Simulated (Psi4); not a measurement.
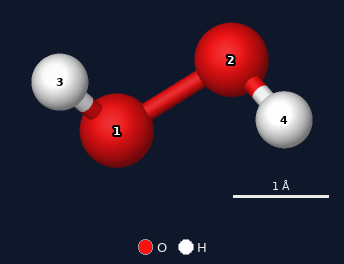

**Figure 1.** The structure as given in the input (ball-and-stick view, seen on its broad side; atoms are numbered from 1 in the order of the input). Bond lengths as drawn: H–O 0.96 Å and O–O 1.43 Å.

## Energy and gradient calculation of H$_{2}$O$_{2}$

The run: energy and gradient calculation of H$_{2}$O$_{2}$, SMILES OO. Method and program: TPSSh/6-311+G**, RKS (Psi4 1.11).

The geometry comes from this level: PBE0-D4/def2-TZVP.

**Input file (h2o2.dat)**
```
memory 1600 mb

molecule molecule1 {
  0 1
  O     -0.486800    -0.581100     0.030600
  O      0.048300     0.728400     0.206900
  H      0.186400    -1.117000     0.467400
  H      0.252100     0.969800    -0.704900
  symmetry c1
}

set basis 6-311+G**
set scf_type df
set scf_initial_accelerator none

e = gradient('tpssh')
```

Run as:
```bash
psi4 -n 1 h2o2.dat h2o2.out
```

**The program's output**
```
Psi4 1.11 release

gradient() will perform analytic gradient computation.

   => Loading Basis Set <=

    Name: 6-311+G**
    Role: ORBITAL
    Keyword: BASIS

         ---------------------------------------------------------
                                   SCF
                              RKS Reference
                        1 Threads,   1525 MiB Core
         ---------------------------------------------------------

  ==> Geometry <==

    Molecular point group: c1
    Full point group: C1

    Geometry (in Angstrom), charge = 0, multiplicity = 1:

       Center              X                  Y                   Z               Mass
    ------------   -----------------  -----------------  -----------------  -----------------
         O           -0.293541768720    -0.646021863298    -0.074072360157    15.994914619570
         O            0.241558231280     0.663478136702     0.102227639843    15.994914619570
         H            0.379658231280    -1.181921863298     0.362727639843     1.007825032230
         H            0.445358231280     0.904878136702    -0.809572360157     1.007825032230

  Running in c1 symmetry.

  Rotational constants: A =     10.20079  B =      0.91052  C =      0.88068 [cm^-1]
  Rotational constants: A = 305812.07922  B =  27296.64642  C =  26402.17796 [MHz]
  Nuclear repulsion =   37.283118773714371

  Charge       = 0
  Multiplicity = 1
  Electrons    = 18
  Nalpha       = 9
  Nbeta        = 9

  ==> Algorithm <==

  SCF Algorithm Type is DF.
  DIIS enabled.
  MOM disabled.
  Fractional occupation disabled.
  Guess Type is SAD.
  Energy threshold   = 1.00e-08
  Density threshold  = 1.00e-08
  Integral threshold = 1.00e-12

  ==> Primary Basis <==

  Basis Set: 6-311+G**
    Blend: 6-311+G**
    Number of shells: 28
    Number of basis functions: 56
    Number of Cartesian functions: 58
    Spherical Harmonics?: true
    Max angular momentum: 2

  ==> DFT Potential <==

   => LibXC <=

    Version 7.1.2

   => Composite Functional: TPSSH <=

    TPSSh Hyb-GGA Exchange-Correlation Functional

    Deriv               =              1
    GGA                 =           TRUE
    Meta                =           TRUE

    Exchange Hybrid     =           TRUE
    MP2 Hybrid          =          FALSE

   => Exchange Functionals <=

    0.9000   Tao, Perdew, Staroverov & Scuseria

   => Exact (HF) Exchange <=

    0.1000               HF

   => Correlation Functionals <=

    1.0000   Tao, Perdew, Staroverov & Scuseria

   => LibXC Density Thresholds  <==

    XC_HYB_MGGA_XC_TPSSH:  1.00E-15

   => Molecular Quadrature <=

    Radial Scheme          =       TREUTLER
    Pruning Scheme         =           NONE
    Nuclear Scheme         =       TREUTLER

    Blocking Scheme        =         OCTREE
    BS radius alpha        =              1
    Pruning alpha          =              1
    Radial Points          =             75
    Spherical Points       =            302
    Total Points           =          88377
    Total Blocks           =            706
    Max Points             =            256
    Max Functions          =             56
    Weights Tolerance      =       1.00E-15

   => Loading Basis Set <=

    Name: (6-311+G** AUX)
    Role: JKFIT
    Keyword: DF_BASIS_SCF

  ==> Integral Setup <==

  DFHelper Memory: AOs need 0.007 GiB; user supplied 0.791 GiB.
  SCF_SUBTYPE=INCORE selected. In-core MEM_DF algorithm will be used.
  Using in-core AOs.

  ==> MemDFJK: Density-Fitted J/K Matrices <==

    J tasked:                   Yes
    K tasked:                   Yes
    wK tasked:                   No
    Memory [MiB]:               809
    Algorithm:                 Core
    Schwarz Cutoff:           1E-12
    Mask sparsity (%):       0.0000
    Fitting Condition:        1E-10

   => Auxiliary Basis Set <=

  Basis Set: (6-311+G** AUX)
    Blend: HEAVY-AUG-CC-PVTZ-JKFIT
    Number of shells: 80
    Number of basis functions: 268
    Number of Cartesian functions: 332
    Spherical Harmonics?: true
    Max angular momentum: 4

  Cached 100.0% of DFT collocation blocks in 0.327 [GiB].

  Minimum eigenvalue in the overlap matrix is 1.4087719343E-03.
  Reciprocal condition number of the overlap matrix is 2.3617100055E-04.
    Using symmetric orthogonalization.

  ==> Pre-Iterations <==

  SCF Guess: Superposition of Atomic Densities via on-the-fly atomic UHF (no occupation information).

   -------------------------
    Irrep   Nso     Nmo
   -------------------------
     A         56      56
   -------------------------
    Total      56      56
   -------------------------

  ==> Iterations <==

                           Total Energy        Delta E     RMS |[F,P]|

   @DF-RKS iter SAD:  -151.17772637834889   -1.51178e+02   0.00000e+00
   @DF-RKS iter   1:  -151.47802541089416   -3.00299e-01   1.02033e-02 DIIS
   @DF-RKS iter   2:  -151.34998410648734    1.28041e-01   1.45066e-02 DIIS
   @DF-RKS iter   3:  -151.59386862114189   -2.43885e-01   1.03246e-03 DIIS
   @DF-RKS iter   4:  -151.59501379941739   -1.14518e-03   1.10065e-04 DIIS
   @DF-RKS iter   5:  -151.59502495716782   -1.11578e-05   1.97736e-05 DIIS
   @DF-RKS iter   6:  -151.59502539768062   -4.40513e-07   2.25134e-06 DIIS
   @DF-RKS iter   7:  -151.59502540228871   -4.60810e-09   4.86831e-07 DIIS
   @DF-RKS iter   8:  -151.59502540213623    1.52482e-10   6.22780e-07 DIIS
   @DF-RKS iter   9:  -151.59502540255261   -4.16378e-10   2.05868e-08 DIIS
   @DF-RKS iter  10:  -151.59502540255298   -3.69482e-13   2.14816e-09 DIIS
  Energy and wave function converged.

  ==> Post-Iterations <==

   Electrons on quadrature grid:
      Ntotal   =   17.9999995864 ; deviation = -4.136e-07

    Orbital Energies [Eh]
    ---------------------

    Doubly Occupied:

       1A    -19.114403     2A    -19.114369     3A     -1.118139
       4A     -0.887719     5A     -0.531911     6A     -0.483012
       7A     -0.413170     8A     -0.307998     9A     -0.267501

    Virtual:

      10A     -0.008256    11A      0.026522    12A      0.076566
      13A      0.145302    14A      0.148830    15A      0.179490
      16A      0.190258    17A      0.193738    18A      0.207208
      19A      0.273274    20A      0.318570    21A      0.459147
      22A      0.471433    23A      0.931604    24A      0.952313
      25A      0.952959    26A      0.958600    27A      1.017408
      28A      1.053538    29A      1.262519    30A      1.263235
      31A      1.382393    32A      1.420694    33A      1.489964
      34A      1.598973    35A      1.978166    36A      2.008870
      37A      2.431809    38A      2.516471    39A      2.578555
      40A      2.631467    41A      2.715319    42A      3.068787
      43A      3.111261    44A      3.234028    45A      3.329780
      46A      3.631867    47A      3.748852    48A      3.872942
      49A      4.742848    50A      4.900547    51A      4.942767
      52A      5.338147    53A      5.478593    54A      5.694930
      55A     49.964337    56A     49.995265

    Final Occupation by Irrep:
              A
    DOCC [     9 ]
    NA   [     9 ]
    NB   [     9 ]

  @DF-RKS Final Energy:  -151.59502540255298

   => Energetics <=

    Nuclear Repulsion Energy =             37.2831187737143708
    One-Electron Energy =                -282.2228070989668822
    Two-Electron Energy =                 109.5045214849942283
    DFT Exchange-Correlation Energy =     -16.1598585622946906
    Empirical Dispersion Energy =           0.0000000000000000
    VV10 Nonlocal Energy =                  0.0000000000000000
    Total Energy =                       -151.5950254025529773

Computation Completed

Properties will be evaluated at   0.000000,   0.000000,   0.000000 [a0]

Properties computed using the SCF density matrix

 Multipole Moments:

 ------------------------------------------------------------------------------------
     Multipole            Electronic (a.u.)      Nuclear  (a.u.)        Total (a.u.)
 ------------------------------------------------------------------------------------

 L = 1.  Multiply by 2.5417464519 to convert [e a0] to [Debye]
 Dipole X            :         -0.1402351            0.7731780            0.6329429
 Dipole Y            :          0.0471159           -0.2596362           -0.2125203
 Dipole Z            :          0.0759721           -0.4187680           -0.3427959
 Magnitude           :                                                    0.7505269

 ------------------------------------------------------------------------------------

	total time  =          3 seconds =       0.05 minutes

         ------------------------------------------------------------
                                   SCF GRAD
         ------------------------------------------------------------

  ==> Geometry <==

    Molecular point group: c1
    Full point group: C1

    Geometry (in Angstrom), charge = 0, multiplicity = 1:

       Center              X                  Y                   Z               Mass
    ------------   -----------------  -----------------  -----------------  -----------------
         O           -0.293541768720    -0.646021863298    -0.074072360157    15.994914619570
         O            0.241558231280     0.663478136702     0.102227639843    15.994914619570
         H            0.379658231280    -1.181921863298     0.362727639843     1.007825032230
         H            0.445358231280     0.904878136702    -0.809572360157     1.007825032230

  Nuclear repulsion =   37.283118773714371

  ==> Basis Set <==

  Basis Set: 6-311+G**
    Blend: 6-311+G**
    Number of shells: 28
    Number of basis functions: 56
    Number of Cartesian functions: 58
    Spherical Harmonics?: true
    Max angular momentum: 2

  ==> DFJKGrad: Density-Fitted SCF Gradients <==

    Gradient:                    1
    J tasked:                  Yes
    K tasked:                  Yes
    wK tasked:                  No
    Integrals threads:           1
    Memory [MiB]:             1144
    Schwarz Cutoff:          1E-12
    Fitting Condition:       1E-10

   => Auxiliary Basis Set <=

  Basis Set: (6-311+G** AUX)
    Blend: HEAVY-AUG-CC-PVTZ-JKFIT
    Number of shells: 80
    Number of basis functions: 268
    Number of Cartesian functions: 332
    Spherical Harmonics?: true
    Max angular momentum: 4

  ==> DFT Potential <==

   => LibXC <=

    Version 7.1.2

   => Composite Functional: TPSSH <=

    TPSSh Hyb-GGA Exchange-Correlation Functional

    Deriv               =              1
    GGA                 =           TRUE
    Meta                =           TRUE

    Exchange Hybrid     =           TRUE
    MP2 Hybrid          =          FALSE

   => Exchange Functionals <=

    0.9000   Tao, Perdew, Staroverov & Scuseria

   => Exact (HF) Exchange <=

    0.1000               HF

   => Correlation Functionals <=

    1.0000   Tao, Perdew, Staroverov & Scuseria

   => LibXC Density Thresholds  <==

    XC_HYB_MGGA_XC_TPSSH:  1.00E-15

   => Molecular Quadrature <=

    Radial Scheme          =       TREUTLER
    Pruning Scheme         =           NONE
    Nuclear Scheme         =       TREUTLER

    Blocking Scheme        =         OCTREE
    BS radius alpha        =              1
    Pruning alpha          =              1
    Radial Points          =             75
    Spherical Points       =            302
    Total Points           =          88377
    Total Blocks           =            706
    Max Points             =            256
    Max Functions          =             56
    Weights Tolerance      =       1.00E-15

  -Total Gradient:
     Atom            X                  Y                   Z
    ------   -----------------  -----------------  -----------------
       1        0.009359090925     0.013584916020     0.004194331988
       2       -0.005768185043    -0.014782914426    -0.006131581012
       3       -0.002827619450     0.002957866443    -0.002402899350
       4       -0.000758167077    -0.001761589847     0.004337381975

	total time  =          1 seconds =       0.02 minutes

    Psi4 run time: 0:00:03.69
```

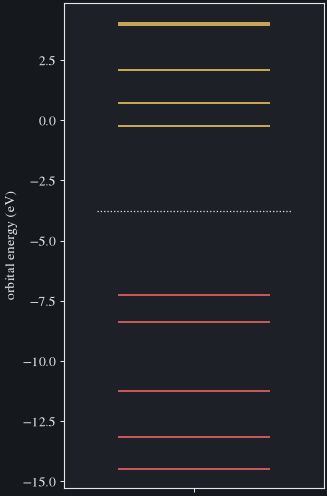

**Figure 2.** Orbital energies near the frontier; the dotted line parts filled from empty levels, and levels within 0.02 eV of each other stand side by side. Highest filled −7.28 eV, lowest empty −0.22 eV, 7.06 eV apart.

**Summary**

| quantity | value |
| --- | --- |
| outcome | converged |
| total energy | −151.595025 hartree |
| basis functions | 56 |
| largest force | 0.875 eV/Å |
| HOMO | −7.28 eV |
| LUMO | −0.22 eV |
| dipole moment | 1.91 D |
| hardware | 1 thread of Intel Xeon (Granite Rapids), 16 GiB of memory available, shared host |
| wall time | 4.5 s |
| peak memory | 0.52 GiB |
